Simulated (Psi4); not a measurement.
# CH$_{3}$ClGa: single-point calculation

- system: CH$_{3}$ClGa, multiplicity 2, SMILES [CH3][Ga][Cl]
- method: B3LYP/def2-SVPD, UKS (Psi4 1.11)

The geometry comes from this level: PBE0-D4/def2-TZVP.

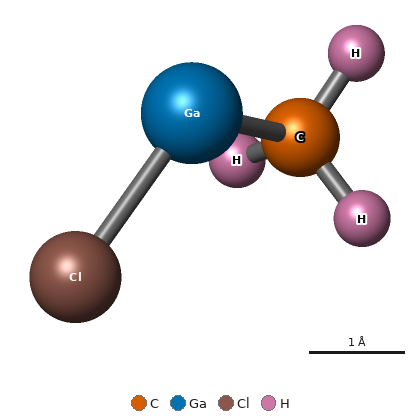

Fig. 1: The input geometry (ball-and-stick view, seen at a tilt). Sticks mark near contacts. Bond lengths as drawn: Cl–Ga 2.18 Å, C–Ga 2.00 Å and C–H 1.09 Å.

The input (ch3clga.py):
```python
import psi4

psi4.set_memory('1600 MB')
psi4.set_num_threads(1)
psi4.set_output_file('psi4.out', False)

m = psi4.geometry("""
0 2
C     -0.431500     0.474800    -0.328300
Ga     0.371800    -0.376700     1.294500
Cl     1.780700    -1.989900     0.868900
H     -0.944300    -0.310800    -0.887300
H      0.391000     0.868200    -0.929500
H     -1.125500     1.270500    -0.064400
symmetry c1
""")

psi4.set_options({
    'basis': 'def2-SVPD',
    'reference': 'uks',
    'scf_type': 'df',
    'level_shift': 0.5,
})

E, wfn = psi4.energy('b3lyp', molecule=m, return_wfn=True)
print('E =', round(E, 9))
```

Launched with:
```bash
python ch3clga.py
```

What the program printed:
```
Psi4 1.11 release

   => Loading Basis Set <=

    Name: DEF2-SVPD
    Role: ORBITAL
    Keyword: BASIS

         ---------------------------------------------------------
                                   SCF
                              UKS Reference
                        1 Threads,   1525 MiB Core
         ---------------------------------------------------------

  ==> Geometry <==

    Molecular point group: c1
    Full point group: C1

    Geometry (in Angstrom), charge = 0, multiplicity = 2:

       Center              X                  Y                   Z               Mass
    ------------   -----------------  -----------------  -----------------  -----------------
         C           -1.112857698570     1.214881847784    -1.285036280385    12.000000000000
         GA          -0.309557698570     0.363381847784     0.337763719615    68.925573500000
         CL           1.099342301430    -1.249818152216    -0.087836280385    34.968852682000
         H           -1.625657698570     0.429281847784    -1.844036280385     1.007825032230
         H           -0.290357698570     1.608281847784    -1.886236280385     1.007825032230
         H           -1.806857698570     2.010581847784    -1.021136280385     1.007825032230

  Running in c1 symmetry.

  Rotational constants: A =      0.47865  B =      0.10506  C =      0.08758 [cm^-1]
  Rotational constants: A =  14349.67548  B =   3149.51473  C =   2625.59571 [MHz]
  Nuclear repulsion =  227.948962304869212

  Charge       = 0
  Multiplicity = 2
  Electrons    = 57
  Nalpha       = 29
  Nbeta        = 28

  ==> Algorithm <==

  SCF Algorithm Type is DF.
  DIIS enabled.
  MOM disabled.
  Fractional occupation disabled.
  Guess Type is SAD.
  Energy threshold   = 1.00e-06
  Density threshold  = 1.00e-06
  Integral threshold = 1.00e-12

  ==> Primary Basis <==

  Basis Set: DEF2-SVPD
    Blend: DEF2-SVPD
    Number of shells: 45
    Number of basis functions: 109
    Number of Cartesian functions: 117
    Spherical Harmonics?: true
    Max angular momentum: 2

  ==> DFT Potential <==

   => LibXC <=

    Version 7.1.2

   => Composite Functional: B3LYP <=

    B3LYP Hyb-GGA Exchange-Correlation Functional

    Deriv               =              1
    GGA                 =           TRUE
    Meta                =          FALSE

    Exchange Hybrid     =           TRUE
    MP2 Hybrid          =          FALSE

   => Exchange Functionals <=

    0.0800   Slater exchange
    0.7200         Becke 88

   => Exact (HF) Exchange <=

    0.2000               HF

   => Correlation Functionals <=

    0.1900   Vosko, Wilk & Nusair (VWN5_RPA)
    0.8100   Lee, Yang & Parr

   => LibXC Density Thresholds  <==

    XC_HYB_GGA_XC_B3LYP:  1.00E-15

   => Molecular Quadrature <=

    Radial Scheme          =       TREUTLER
    Pruning Scheme         =           NONE
    Nuclear Scheme         =       TREUTLER

    Blocking Scheme        =         OCTREE
    BS radius alpha        =              1
    Pruning alpha          =              1
    Radial Points          =             75
    Spherical Points       =            302
    Total Points           =         131117
    Total Blocks           =           1043
    Max Points             =            256
    Max Functions          =            107
    Weights Tolerance      =       1.00E-15

   => Loading Basis Set <=

    Name: (DEF2-SVPD AUX)
    Role: JKFIT
    Keyword: DF_BASIS_SCF

  ==> Integral Setup <==

  DFHelper Memory: AOs need 0.051 GiB; user supplied 0.780 GiB.
  SCF_SUBTYPE=INCORE selected. In-core MEM_DF algorithm will be used.
  Using in-core AOs.

  ==> MemDFJK: Density-Fitted J/K Matrices <==

    J tasked:                   Yes
    K tasked:                   Yes
    wK tasked:                   No
    Memory [MiB]:               798
    Algorithm:                 Core
    Schwarz Cutoff:           1E-12
    Mask sparsity (%):       1.1279
    Fitting Condition:        1E-10

   => Auxiliary Basis Set <=

  Basis Set: (DEF2-SVPD AUX)
    Blend: DEF2-UNIVERSAL-JKFIT
    Number of shells: 141
    Number of basis functions: 523
    Number of Cartesian functions: 675
    Spherical Harmonics?: true
    Max angular momentum: 5

  Cached 100.0% of DFT collocation blocks in 0.338 [GiB].

  Minimum eigenvalue in the overlap matrix is 5.8371683208E-04.
  Reciprocal condition number of the overlap matrix is 7.4346778517E-05.
    Using symmetric orthogonalization.

  ==> Pre-Iterations <==

  SCF Guess: Superposition of Atomic Densities via on-the-fly atomic UHF (no occupation information).

   -------------------------
    Irrep   Nso     Nmo
   -------------------------
     A        109     109
   -------------------------
    Total     109     109
   -------------------------

  ==> Iterations <==

                           Total Energy        Delta E     RMS |[F,P]|

   @DF-UKS iter SAD: -2420.93909501758208   -2.42094e+03   0.00000e+00
   @DF-UKS iter   1: -2422.59316195384235   -1.65407e+00   2.42301e-02 ADIIS/DIIS/SHIFT
   @DF-UKS iter   2: -2420.97662354556178    1.61654e+00   4.20217e-02 ADIIS/DIIS/SHIFT
   @DF-UKS iter   3: -2424.25248608023912   -3.27586e+00   1.04874e-02 ADIIS/DIIS/SHIFT
   @DF-UKS iter   4: -2424.61879458009935   -3.66308e-01   1.94151e-03 ADIIS/DIIS
   @DF-UKS iter   5: -2424.64603748901982   -2.72429e-02   5.95705e-04 ADIIS/DIIS
   @DF-UKS iter   6: -2424.64735450919670   -1.31702e-03   2.81991e-04 ADIIS/DIIS
   @DF-UKS iter   7: -2424.64793966623211   -5.85157e-04   4.34039e-05 DIIS
   @DF-UKS iter   8: -2424.64795644900551   -1.67828e-05   1.38310e-05 DIIS
   @DF-UKS iter   9: -2424.64795836211579   -1.91311e-06   4.65872e-06 DIIS
   @DF-UKS iter  10: -2424.64795856515957   -2.03044e-07   1.59750e-06 DIIS
   @DF-UKS iter  11: -2424.64795859282367   -2.76641e-08   2.53943e-07 DIIS
  Energy and wave function converged.

  ==> Post-Iterations <==

   Electrons on quadrature grid:
      Nalpha   =   28.9999961358 ; deviation = -3.864e-06
      Nbeta    =   27.9999965413 ; deviation = -3.459e-06
      Ntotal   =   56.9999926771 ; deviation = -7.323e-06

   @Spin Contamination Metric:   3.252247826E-03
   @S^2 Expected:                7.500000000E-01
   @S^2 Observed:                7.532522478E-01
   @S   Expected:                5.000000000E-01
   @S   Observed:                5.000000000E-01

    Orbital Energies [Eh]
    ---------------------

    Alpha Occupied:

       1A   -372.548079     2A   -101.490882     3A    -45.929929
       4A    -40.695650     5A    -40.693997     6A    -40.692998
       7A    -10.200434     8A     -9.442904     9A     -7.208889
      10A     -7.204165    11A     -7.203667    12A     -5.518865
      13A     -3.807254    14A     -3.802447    15A     -3.798905
      16A     -0.865461    17A     -0.857725    18A     -0.857087
      19A     -0.854489    20A     -0.852673    21A     -0.788188
      22A     -0.701093    23A     -0.438189    24A     -0.425667
      25A     -0.424492    26A     -0.340609    27A     -0.319873
      28A     -0.316058    29A     -0.213267

    Alpha Virtual:

      30A     -0.067347    31A      0.002997    32A      0.012661
      33A      0.030862    34A      0.066769    35A      0.075893
      36A      0.076687    37A      0.084524    38A      0.090387
      39A      0.096972    40A      0.104851    41A      0.113955
      42A      0.130435    43A      0.133777    44A      0.159216
      45A      0.179481    46A      0.185001    47A      0.185302
      48A      0.204557    49A      0.240800    50A      0.257495
      51A      0.272507    52A      0.276494    53A      0.287199
      54A      0.290664    55A      0.303744    56A      0.317479
      57A      0.333605    58A      0.345762    59A      0.353927
      60A      0.365619    61A      0.369532    62A      0.376043
      63A      0.416041    64A      0.421595    65A      0.441609
      66A      0.462047    67A      0.473661    68A      0.496465
      69A      0.552143    70A      0.578594    71A      0.601131
      72A      0.642645    73A      0.643675    74A      0.671818
      75A      0.820242    76A      0.869320    77A      0.870327
      78A      0.894360    79A      0.940644    80A      0.976410
      81A      0.982816    82A      1.009288    83A      1.013029
      84A      1.025335    85A      1.060017    86A      1.065314
      87A      1.089847    88A      1.109548    89A      1.210258
      90A      1.421576    91A      1.527340    92A      1.542944
      93A      1.646008    94A      1.812864    95A      1.824776
      96A      1.855682    97A      1.980348    98A      2.011839
      99A      2.125821   100A      2.138608   101A      2.171481
     102A      2.198928   103A      2.277827   104A      2.341986
     105A      2.488816   106A      2.500912   107A      2.788828
     108A      3.037169   109A      3.040273

    Beta Occupied:

       1A   -372.547005     2A   -101.490033     3A    -45.929232
       4A    -40.695321     5A    -40.693175     6A    -40.691927
       7A    -10.195492     8A     -9.442084     9A     -7.206887
      10A     -7.203698    11A     -7.202596    12A     -5.516876
      13A     -3.805650    14A     -3.800508    15A     -3.797226
      16A     -0.863300    17A     -0.854911    18A     -0.853988
      19A     -0.852289    20A     -0.849547    21A     -0.783171
      22A     -0.691254    23A     -0.428552    24A     -0.422108
      25A     -0.414509    26A     -0.323214    27A     -0.318292
      28A     -0.308985

    Beta Virtual:

      29A     -0.124352    30A     -0.053470    31A      0.007109
      32A      0.020254    33A      0.036315    34A      0.067648
      35A      0.077358    36A      0.081517    37A      0.085859
      38A      0.092687    39A      0.096904    40A      0.105898
      41A      0.119235    42A      0.133768    43A      0.137033
      44A      0.162175    45A      0.186077    46A      0.188579
      47A      0.192004    48A      0.205882    49A      0.242123
      50A      0.258271    51A      0.277022    52A      0.285115
      53A      0.290300    54A      0.294870    55A      0.309829
      56A      0.319405    57A      0.335194    58A      0.346334
      59A      0.356268    60A      0.369282    61A      0.371261
      62A      0.380243    63A      0.418850    64A      0.422889
      65A      0.443343    66A      0.475360    67A      0.477877
      68A      0.509782    69A      0.560024    70A      0.586706
      71A      0.610935    72A      0.648252    73A      0.653493
      74A      0.680697    75A      0.822544    76A      0.872806
      77A      0.874942    78A      0.903361    79A      0.950782
      80A      0.979390    81A      0.986257    82A      1.012558
      83A      1.016735    84A      1.027739    85A      1.065448
      86A      1.066750    87A      1.093780    88A      1.115454
      89A      1.214259    90A      1.425822    91A      1.532132
      92A      1.548203    93A      1.645806    94A      1.824071
      95A      1.826914    96A      1.858053    97A      1.989163
      98A      2.019571    99A      2.133482   100A      2.149449
     101A      2.177548   102A      2.207254   103A      2.287330
     104A      2.352452   105A      2.494723   106A      2.507648
     107A      2.794171   108A      3.043089   109A      3.045506

    Final Occupation by Irrep:
              A
    DOCC [    28 ]
    SOCC [     1 ]
    NA   [    29 ]
    NB   [    28 ]

  @DF-UKS Final Energy: -2424.64795859282367

   => Energetics <=

    Nuclear Repulsion Energy =            227.9489623048692124
    One-Electron Energy =               -3826.0851113418339082
    Two-Electron Energy =                1261.9434144857741558
    DFT Exchange-Correlation Energy =     -88.4552240416336844
    Empirical Dispersion Energy =           0.0000000000000000
    VV10 Nonlocal Energy =                  0.0000000000000000
    Total Energy =                      -2424.6479585928241249

  UHF NO Occupations:
  HONO-2 :   27  A 1.9998337
  HONO-1 :   28  A 1.9987612
  HONO-0 :   29  A 1.0000000
  LUNO+0 :   30  A 0.0012388
  LUNO+1 :   31  A 0.0001663
  LUNO+2 :   32  A 0.0000815
  LUNO+3 :   33  A 0.0000363

Computation Completed

Properties will be evaluated at   0.000000,   0.000000,   0.000000 [a0]

Properties computed using the SCF density matrix

 Multipole Moments:

 ------------------------------------------------------------------------------------
     Multipole            Electronic (a.u.)      Nuclear  (a.u.)        Total (a.u.)
 ------------------------------------------------------------------------------------

 L = 1.  Multiply by 2.5417464519 to convert [e a0] to [Debye]
 Dipole X            :          1.7560483           -2.4707958           -0.7147475
 Dipole Y            :         -1.7532745            2.5612693            0.8079947
 Dipole Z            :          6.5149338           -6.5841233           -0.0691894
 Magnitude           :                                                    1.0809749

 ------------------------------------------------------------------------------------

	total time  =          6 seconds =       0.10 minutes
```

Standard output:
```
E = -2424.647958593
```

Summary:

| quantity | value |
| --- | --- |
| outcome | converged |
| total energy | −2424.647959 hartree |
| basis functions | 109 |
| ⟨S²⟩ | 0.753 |
| dipole moment | 2.75 D |
| hardware | 1 thread of Intel Xeon (Sapphire Rapids), 16 GiB of memory available, shared host |
| wall time | 7.2 s |
| peak memory | 0.61 GiB |
